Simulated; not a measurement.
## Molecular dynamics, with input and output: HfH2SF4 (part 1 of 3)

HfH2SF4, computed with RKS PBE/def2-SVP.

It belongs to a series of runs on one base structure; here: dynamics from the highest image of the converged band.

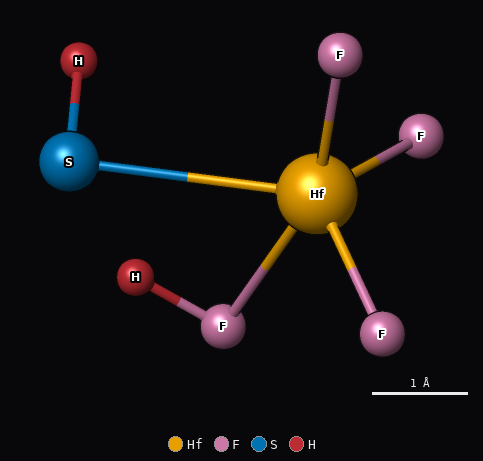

**Figure 1.** The input geometry (ball-and-stick view, seen at a tilt). Sticks mark near contacts.

**Input**
```yaml
crystal:
  periodic: [false, false, false]
  atoms:
    - { symbol: Hf, position_ang: [-0.352613, 0.052361, -0.135702] }
    - { symbol: F, position_ang: [-0.288733, -1.060838, 1.80503] }
    - { symbol: F, position_ang: [1.328152, 0.877704, 0.248747] }
    - { symbol: F, position_ang: [-1.013167, 1.13034, -1.571346] }
    - { symbol: F, position_ang: [-0.263633, -1.636558, -1.026787] }
    - { symbol: S, position_ang: [-2.408645, 0.607858, 1.41414] }
    - { symbol: H, position_ang: [-3.226259, -0.267955, 0.758907] }
    - { symbol: H, position_ang: [-1.244502, -0.575712, 2.011308] }
basis:
  gaussian: { orbitals: def2-SVP }
hamiltonian:
  xc: pbe
md:
  timestep: 0.5
  n_steps: 200
  ensemble: nve
  temperature: 100.0
  initial_velocities: maxwell_boltzmann
  seed: 7600
```

Machine: 4 threads of Intel Xeon (Granite Rapids), 32 GiB of memory available, shared host.

Launch command:
```bash
dft run input.yaml --threads 4 --pin off --max-ram 5120MiB --backend cpu --events-out ev --progress --plain --runs-dir out
```

**The program's output**
```
Engine: dft, x86_64-unknown-linux-gnu
Functional definition: PBE
  parameter kappa = 0.804
  parameter beta = 0.06672455060314922
  exchange = pbe_x(kappa = kappa, mu = beta*pi^2/3)
  correlation = pbe_c(beta = beta)
1227 factors; their error is unknown
mean field evaluation 1: about -23018.0200 eV, gradient 6.6e1 eV
mean field evaluation 2: about -22942.3592 eV, gradient 2.3e2 eV
mean field evaluation 4: about -23024.6243 eV, gradient 1.5e1 eV
mean field evaluation 8: about -23024.9660 eV, gradient 1.4e-1 eV
mean field evaluation 16: about -23024.8632 eV, gradient 2.2e-3 eV
mean field -23024.86321250 eV, -846.1481162465 hartree, gradient 3.8e-5 eV, S^2 0.000000; 0 other end points of the search recorded, 0 dependent functions left out
the calculation of the forces begins
reference -23024.86328680 eV, -846.1481189769 hartree; 33, 33 occupied and 83, 83 virtual orbitals, 1227 factors
md step     0: t =     0.00 fs  T =   100.0 K  F+E_penalty+E_count = -23024.86321250 eV  E_kin = 0.077556 eV  conserved = -23024.78565650 eV  (30 SCF iters)
these checks for a lower state are left out or cut short: starts, cluster_reference, orbital_swaps, neighbouring_geometries, increment
1227 factors; their error is unknown
mean field -23024.86197787 eV, -846.1480708749 hartree, gradient 9.9e-6 eV, S^2 0.000000; 0 other end points of the search recorded, 0 dependent functions left out
the calculation of the forces begins
reference -23024.86205217 eV, -846.1480736051 hartree; 33, 33 occupied and 83, 83 virtual orbitals, 1227 factors
md step     1: t =     0.50 fs  T =    98.4 K  F+E_penalty+E_count = -23024.86197787 eV  E_kin = 0.076330 eV  conserved = -23024.78564834 eV  (33 SCF iters)
[... from here on the SCF iterations and repeated set-up lines of each step are left out, up to the last step ...]
md step     2: t =     1.00 fs  T =    94.7 K  F+E_penalty+E_count = -23024.85910308 eV  E_kin = 0.073484 eV  conserved = -23024.78561927 eV  (32 SCF iters)
md step     3: t =     1.50 fs  T =    89.6 K  F+E_penalty+E_count = -23024.85506100 eV  E_kin = 0.069486 eV  conserved = -23024.78557452 eV  (32 SCF iters)
md step     4: t =     2.00 fs  T =    83.9 K  F+E_penalty+E_count = -23024.85056563 eV  E_kin = 0.065041 eV  conserved = -23024.78552445 eV  (32 SCF iters)
md step     5: t =     2.50 fs  T =    78.6 K  F+E_penalty+E_count = -23024.84641076 eV  E_kin = 0.060929 eV  conserved = -23024.78548133 eV  (33 SCF iters)
md step     6: t =     3.00 fs  T =    74.6 K  F+E_penalty+E_count = -23024.84327476 eV  E_kin = 0.057818 eV  conserved = -23024.78545658 eV  (32 SCF iters)
md step     7: t =     3.50 fs  T =    72.3 K  F+E_penalty+E_count = -23024.84154716 eV  E_kin = 0.056091 eV  conserved = -23024.78545607 eV  (32 SCF iters)
md step     8: t =     4.00 fs  T =    71.9 K  F+E_penalty+E_count = -23024.84123828 eV  E_kin = 0.055760 eV  conserved = -23024.78547846 eV  (33 SCF iters)
md step     9: t =     4.50 fs  T =    72.8 K  F+E_penalty+E_count = -23024.84199991 eV  E_kin = 0.056484 eV  conserved = -23024.78551561 eV  (32 SCF iters)
md step    10: t =     5.00 fs  T =    74.4 K  F+E_penalty+E_count = -23024.84324753 eV  E_kin = 0.057691 eV  conserved = -23024.78555654 eV  (32 SCF iters)
md step    11: t =     5.50 fs  T =    75.7 K  F+E_penalty+E_count = -23024.84433504 eV  E_kin = 0.058745 eV  conserved = -23024.78559010 eV  (32 SCF iters)
md step    12: t =     6.00 fs  T =    76.2 K  F+E_penalty+E_count = -23024.84472711 eV  E_kin = 0.059118 eV  conserved = -23024.78560871 eV  (32 SCF iters)
md step    13: t =     6.50 fs  T =    75.4 K  F+E_penalty+E_count = -23024.84411924 eV  E_kin = 0.058510 eV  conserved = -23024.78560959 eV  (32 SCF iters)
md step    14: t =     7.00 fs  T =    73.4 K  F+E_penalty+E_count = -23024.84248426 eV  E_kin = 0.056890 eV  conserved = -23024.78559445 eV  (32 SCF iters)
md step    15: t =     7.50 fs  T =    70.2 K  F+E_penalty+E_count = -23024.84004816 eV  E_kin = 0.054480 eV  conserved = -23024.78556821 eV  (33 SCF iters)
md step    16: t =     8.00 fs  T =    66.6 K  F+E_penalty+E_count = -23024.83721430 eV  E_kin = 0.051677 eV  conserved = -23024.78553731 eV  (32 SCF iters)
md step    17: t =     8.50 fs  T =    63.1 K  F+E_penalty+E_count = -23024.83446191 eV  E_kin = 0.048954 eV  conserved = -23024.78550831 eV  (33 SCF iters)
md step    18: t =     9.00 fs  T =    60.3 K  F+E_penalty+E_count = -23024.83224163 eV  E_kin = 0.046755 eV  conserved = -23024.78548683 eV  (53 SCF iters)
md step    19: t =     9.50 fs  T =    58.6 K  F+E_penalty+E_count = -23024.83088614 eV  E_kin = 0.045409 eV  conserved = -23024.78547674 eV  (32 SCF iters)
md step    20: t =    10.00 fs  T =    58.1 K  F+E_penalty+E_count = -23024.83054778 eV  E_kin = 0.045068 eV  conserved = -23024.78547985 eV  (33 SCF iters)
md step    21: t =    10.50 fs  T =    58.9 K  F+E_penalty+E_count = -23024.83117019 eV  E_kin = 0.045675 eV  conserved = -23024.78549566 eV  (33 SCF iters)
md step    22: t =    11.00 fs  T =    60.6 K  F+E_penalty+E_count = -23024.83249741 eV  E_kin = 0.046976 eV  conserved = -23024.78552131 eV  (32 SCF iters)
md step    23: t =    11.50 fs  T =    62.6 K  F+E_penalty+E_count = -23024.83412086 eV  E_kin = 0.048569 eV  conserved = -23024.78555182 eV  (33 SCF iters)
md step    24: t =    12.00 fs  T =    64.4 K  F+E_penalty+E_count = -23024.83556017 eV  E_kin = 0.049980 eV  conserved = -23024.78558062 eV  (32 SCF iters)
md step    25: t =    12.50 fs  T =    65.5 K  F+E_penalty+E_count = -23024.83636796 eV  E_kin = 0.050767 eV  conserved = -23024.78560066 eV  (33 SCF iters)
md step    26: t =    13.00 fs  T =    65.3 K  F+E_penalty+E_count = -23024.83624060 eV  E_kin = 0.050635 eV  conserved = -23024.78560600 eV  (32 SCF iters)
md step    27: t =    13.50 fs  T =    63.8 K  F+E_penalty+E_count = -23024.83510909 eV  E_kin = 0.049515 eV  conserved = -23024.78559376 eV  (32 SCF iters)
md step    28: t =    14.00 fs  T =    61.4 K  F+E_penalty+E_count = -23024.83318066 eV  E_kin = 0.047615 eV  conserved = -23024.78556573 eV  (32 SCF iters)
md step    29: t =    14.50 fs  T =    58.5 K  F+E_penalty+E_count = -23024.83090702 eV  E_kin = 0.045378 eV  conserved = -23024.78552883 eV  (32 SCF iters)
md step    30: t =    15.00 fs  T =    55.9 K  F+E_penalty+E_count = -23024.82887372 eV  E_kin = 0.043380 eV  conserved = -23024.78549396 eV  (32 SCF iters)
md step    31: t =    15.50 fs  T =    54.4 K  F+E_penalty+E_count = -23024.82763173 eV  E_kin = 0.042160 eV  conserved = -23024.78547202 eV  (33 SCF iters)
md step    32: t =    16.00 fs  T =    54.2 K  F+E_penalty+E_count = -23024.82752396 eV  E_kin = 0.042053 eV  conserved = -23024.78547111 eV  (32 SCF iters)
md step    33: t =    16.50 fs  T =    55.5 K  F+E_penalty+E_count = -23024.82856362 eV  E_kin = 0.043071 eV  conserved = -23024.78549251 eV  (33 SCF iters)
md step    34: t =    17.00 fs  T =    57.9 K  F+E_penalty+E_count = -23024.83041448 eV  E_kin = 0.044884 eV  conserved = -23024.78553042 eV  (33 SCF iters)
md step    35: t =    17.50 fs  T =    60.5 K  F+E_penalty+E_count = -23024.83248058 eV  E_kin = 0.046907 eV  conserved = -23024.78557373 eV  (33 SCF iters)
md step    36: t =    18.00 fs  T =    62.5 K  F+E_penalty+E_count = -23024.83407462 eV  E_kin = 0.048464 eV  conserved = -23024.78561084 eV  (32 SCF iters)
md step    37: t =    18.50 fs  T =    63.1 K  F+E_penalty+E_count = -23024.83460339 eV  E_kin = 0.048971 eV  conserved = -23024.78563230 eV  (32 SCF iters)
md step    38: t =    19.00 fs  T =    62.0 K  F+E_penalty+E_count = -23024.83371555 eV  E_kin = 0.048082 eV  conserved = -23024.78563367 eV  (33 SCF iters)
md step    39: t =    19.50 fs  T =    59.0 K  F+E_penalty+E_count = -23024.83137336 eV  E_kin = 0.045757 eV  conserved = -23024.78561591 eV  (33 SCF iters)
md step    40: t =    20.00 fs  T =    54.5 K  F+E_penalty+E_count = -23024.82784229 eV  E_kin = 0.042258 eV  conserved = -23024.78558389 eV  (32 SCF iters)
md step    41: t =    20.50 fs  T =    49.1 K  F+E_penalty+E_count = -23024.82361633 eV  E_kin = 0.038072 eV  conserved = -23024.78554480 eV  (32 SCF iters)
md step    42: t =    21.00 fs  T =    43.6 K  F+E_penalty+E_count = -23024.81930632 eV  E_kin = 0.033800 eV  conserved = -23024.78550617 eV  (32 SCF iters)
md step    43: t =    21.50 fs  T =    38.7 K  F+E_penalty+E_count = -23024.81552039 eV  E_kin = 0.030046 eV  conserved = -23024.78547460 eV  (33 SCF iters)
md step    44: t =    22.00 fs  T =    35.2 K  F+E_penalty+E_count = -23024.81275806 eV  E_kin = 0.027303 eV  conserved = -23024.78545490 eV  (32 SCF iters)
md step    45: t =    22.50 fs  T =    33.4 K  F+E_penalty+E_count = -23024.81133202 eV  E_kin = 0.025882 eV  conserved = -23024.78544972 eV  (34 SCF iters)
md step    46: t =    23.00 fs  T =    33.4 K  F+E_penalty+E_count = -23024.81132513 eV  E_kin = 0.025866 eV  conserved = -23024.78545934 eV  (34 SCF iters)
md step    47: t =    23.50 fs  T =    34.9 K  F+E_penalty+E_count = -23024.81258571 eV  E_kin = 0.027104 eV  conserved = -23024.78548170 eV  (32 SCF iters)
md step    48: t =    24.00 fs  T =    37.7 K  F+E_penalty+E_count = -23024.81476145 eV  E_kin = 0.029249 eV  conserved = -23024.78551245 eV  (32 SCF iters)
md step    49: t =    24.50 fs  T =    41.0 K  F+E_penalty+E_count = -23024.81736951 eV  E_kin = 0.031824 eV  conserved = -23024.78554551 eV  (32 SCF iters)
md step    50: t =    25.00 fs  T =    44.3 K  F+E_penalty+E_count = -23024.81989590 eV  E_kin = 0.034322 eV  conserved = -23024.78557416 eV  (32 SCF iters)
md step    51: t =    25.50 fs  T =    46.8 K  F+E_penalty+E_count = -23024.82190838 eV  E_kin = 0.036318 eV  conserved = -23024.78559055 eV  (53 SCF iters)
md step    52: t =    26.00 fs  T =    48.5 K  F+E_penalty+E_count = -23024.82316754 eV  E_kin = 0.037578 eV  conserved = -23024.78558987 eV  (32 SCF iters)
md step    53: t =    26.50 fs  T =    49.2 K  F+E_penalty+E_count = -23024.82370035 eV  E_kin = 0.038129 eV  conserved = -23024.78557132 eV  (32 SCF iters)
md step    54: t =    27.00 fs  T =    49.3 K  F+E_penalty+E_count = -23024.82381181 eV  E_kin = 0.038273 eV  conserved = -23024.78553907 eV  (33 SCF iters)
md step    55: t =    27.50 fs  T =    49.7 K  F+E_penalty+E_count = -23024.82401710 eV  E_kin = 0.038515 eV  conserved = -23024.78550230 eV  (32 SCF iters)
md step    56: t =    28.00 fs  T =    50.8 K  F+E_penalty+E_count = -23024.82489860 eV  E_kin = 0.039426 eV  conserved = -23024.78547221 eV  (33 SCF iters)
md step    57: t =    28.50 fs  T =    53.5 K  F+E_penalty+E_count = -23024.82692658 eV  E_kin = 0.041467 eV  conserved = -23024.78545953 eV  (32 SCF iters)
md step    58: t =    29.00 fs  T =    57.8 K  F+E_penalty+E_count = -23024.83029753 eV  E_kin = 0.044828 eV  conserved = -23024.78546947 eV  (32 SCF iters)
md step    59: t =    29.50 fs  T =    63.6 K  F+E_penalty+E_count = -23024.83485279 eV  E_kin = 0.049353 eV  conserved = -23024.78550022 eV  (32 SCF iters)
md step    60: t =    30.00 fs  T =    70.4 K  F+E_penalty+E_count = -23024.84010710 eV  E_kin = 0.054564 eV  conserved = -23024.78554300 eV  (32 SCF iters)
md step    61: t =    30.50 fs  T =    77.1 K  F+E_penalty+E_count = -23024.84538032 eV  E_kin = 0.059794 eV  conserved = -23024.78558639 eV  (32 SCF iters)
md step    62: t =    31.00 fs  T =    83.0 K  F+E_penalty+E_count = -23024.84998037 eV  E_kin = 0.064361 eV  conserved = -23024.78561889 eV  (32 SCF iters)
md step    63: t =    31.50 fs  T =    87.4 K  F+E_penalty+E_count = -23024.85338059 eV  E_kin = 0.067747 eV  conserved = -23024.78563314 eV  (32 SCF iters)
md step    64: t =    32.00 fs  T =    89.9 K  F+E_penalty+E_count = -23024.85533715 eV  E_kin = 0.069710 eV  conserved = -23024.78562712 eV  (33 SCF iters)
md step    65: t =    32.50 fs  T =    90.7 K  F+E_penalty+E_count = -23024.85592468 eV  E_kin = 0.070321 eV  conserved = -23024.78560364 eV  (32 SCF iters)
md step    66: t =    33.00 fs  T =    90.2 K  F+E_penalty+E_count = -23024.85549553 eV  E_kin = 0.069927 eV  conserved = -23024.78556879 eV  (32 SCF iters)
md step    67: t =    33.50 fs  T =    89.0 K  F+E_penalty+E_count = -23024.85458622 eV  E_kin = 0.069056 eV  conserved = -23024.78553005 eV  (32 SCF iters)
md step    68: t =    34.00 fs  T =    88.1 K  F+E_penalty+E_count = -23024.85380032 eV  E_kin = 0.068306 eV  conserved = -23024.78549460 eV  (33 SCF iters)
md step    69: t =    34.50 fs  T =    88.0 K  F+E_penalty+E_count = -23024.85369388 eV  E_kin = 0.068226 eV  conserved = -23024.78546827 eV  (32 SCF iters)
md step    70: t =    35.00 fs  T =    89.3 K  F+E_penalty+E_count = -23024.85468117 eV  E_kin = 0.069226 eV  conserved = -23024.78545497 eV  (32 SCF iters)
md step    71: t =    35.50 fs  T =    92.2 K  F+E_penalty+E_count = -23024.85697145 eV  E_kin = 0.071515 eV  conserved = -23024.78545638 eV  (32 SCF iters)
md step    72: t =    36.00 fs  T =    96.8 K  F+E_penalty+E_count = -23024.86054187 eV  E_kin = 0.075070 eV  conserved = -23024.78547188 eV  (32 SCF iters)
md step    73: t =    36.50 fs  T =   102.7 K  F+E_penalty+E_count = -23024.86514792 eV  E_kin = 0.079649 eV  conserved = -23024.78549860 eV  (32 SCF iters)
md step    74: t =    37.00 fs  T =   109.4 K  F+E_penalty+E_count = -23024.87037068 eV  E_kin = 0.084839 eV  conserved = -23024.78553167 eV  (33 SCF iters)
md step    75: t =    37.50 fs  T =   116.2 K  F+E_penalty+E_count = -23024.87569672 eV  E_kin = 0.090132 eV  conserved = -23024.78556483 eV  (32 SCF iters)
md step    76: t =    38.00 fs  T =   122.5 K  F+E_penalty+E_count = -23024.88062069 eV  E_kin = 0.095030 eV  conserved = -23024.78559073 eV  (32 SCF iters)
md step    77: t =    38.50 fs  T =   127.8 K  F+E_penalty+E_count = -23024.88475688 eV  E_kin = 0.099153 eV  conserved = -23024.78560355 eV  (32 SCF iters)
md step    78: t =    39.00 fs  T =   131.9 K  F+E_penalty+E_count = -23024.88793206 eV  E_kin = 0.102332 eV  conserved = -23024.78559979 eV  (32 SCF iters)
md step    79: t =    39.50 fs  T =   134.9 K  F+E_penalty+E_count = -23024.89023578 eV  E_kin = 0.104655 eV  conserved = -23024.78558110 eV  (31 SCF iters)
md step    80: t =    40.00 fs  T =   137.3 K  F+E_penalty+E_count = -23024.89199860 eV  E_kin = 0.106446 eV  conserved = -23024.78555284 eV  (32 SCF iters)
md step    81: t =    40.50 fs  T =   139.5 K  F+E_penalty+E_count = -23024.89369811 eV  E_kin = 0.108173 eV  conserved = -23024.78552496 eV  (31 SCF iters)
md step    82: t =    41.00 fs  T =   142.2 K  F+E_penalty+E_count = -23024.89580530 eV  E_kin = 0.110297 eV  conserved = -23024.78550809 eV  (32 SCF iters)
md step    83: t =    41.50 fs  T =   145.8 K  F+E_penalty+E_count = -23024.89862172 eV  E_kin = 0.113112 eV  conserved = -23024.78550948 eV  (31 SCF iters)
md step    84: t =    42.00 fs  T =   150.4 K  F+E_penalty+E_count = -23024.90216736 eV  E_kin = 0.116637 eV  conserved = -23024.78552990 eV  (32 SCF iters)
md step    85: t =    42.50 fs  T =   155.5 K  F+E_penalty+E_count = -23024.90616734 eV  E_kin = 0.120604 eV  conserved = -23024.78556302 eV  (51 SCF iters)
md step    86: t =    43.00 fs  T =   160.6 K  F+E_penalty+E_count = -23024.91014734 eV  E_kin = 0.124550 eV  conserved = -23024.78559722 eV  (30 SCF iters)
md step    87: t =    43.50 fs  T =   165.0 K  F+E_penalty+E_count = -23024.91360640 eV  E_kin = 0.127985 eV  conserved = -23024.78562120 eV  (30 SCF iters)
md step    88: t =    44.00 fs  T =   168.4 K  F+E_penalty+E_count = -23024.91619803 eV  E_kin = 0.130572 eV  conserved = -23024.78562626 eV  (31 SCF iters)
md step    89: t =    44.50 fs  T =   170.5 K  F+E_penalty+E_count = -23024.91785969 eV  E_kin = 0.132250 eV  conserved = -23024.78561017 eV  (31 SCF iters)
```

Timing: the PBE/def2-SVP dynamics run behind this (8 atoms in its input) needed 2.3 min on 4 threads of Intel Xeon 6975P-C (Granite Rapids). The machine was shared with other jobs. The program was a development build.
